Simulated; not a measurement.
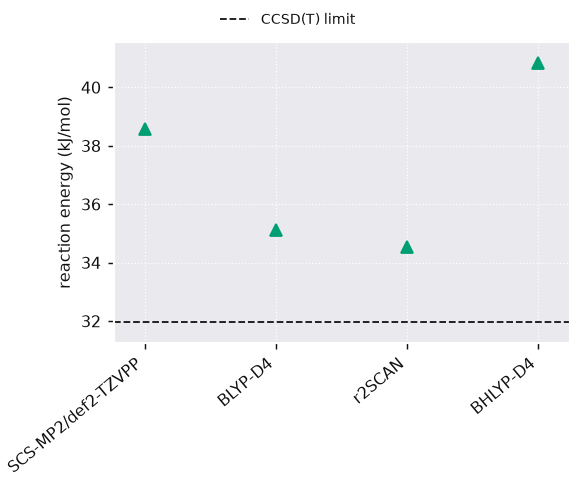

Electronic reaction energy of CH₅ClOSi (O[SiH2]CCl) + H₂S (S) → CH₅ClSSi (S[SiH2]CCl) + H₂O (O) (SMILES in brackets) at several levels (functionals in def2-TZVPP unless a basis is named), isolated molecules at PBE0-D4 triple-zeta geometries, minima by their frequencies, no zero-point or thermal terms. The line is frozen-core CCSD(T) at the basis limit (MP2 extrapolated from triple and quadruple zeta, plus CCSD(T) less MP2 in a smaller set). No dispersion term is added to r2SCAN. The distance of SCS-MP2/def2-TZVPP to the limit includes basis error. The limit lies 4.5 kJ/mol from CCSD(T)/def2-TZVPP, so the line itself is uncertain by a part of that.

### What do zero-point energy and temperature add?

Zero-point change 4.2 kJ/mol; at 298.15 K and 1 bar the CCSD(T) limit plus thermal terms gives an enthalpy of reaction of 37.8 and a free energy of 37.3 kJ/mol (harmonic PBE0-D4 modes, ideal gas).

### What range do the values span, the line included?

From 32.0 kJ/mol (CCSD(T) limit) to 40.8 kJ/mol (BHLYP-D4).

Caveats: one conformer of each flexible molecule.
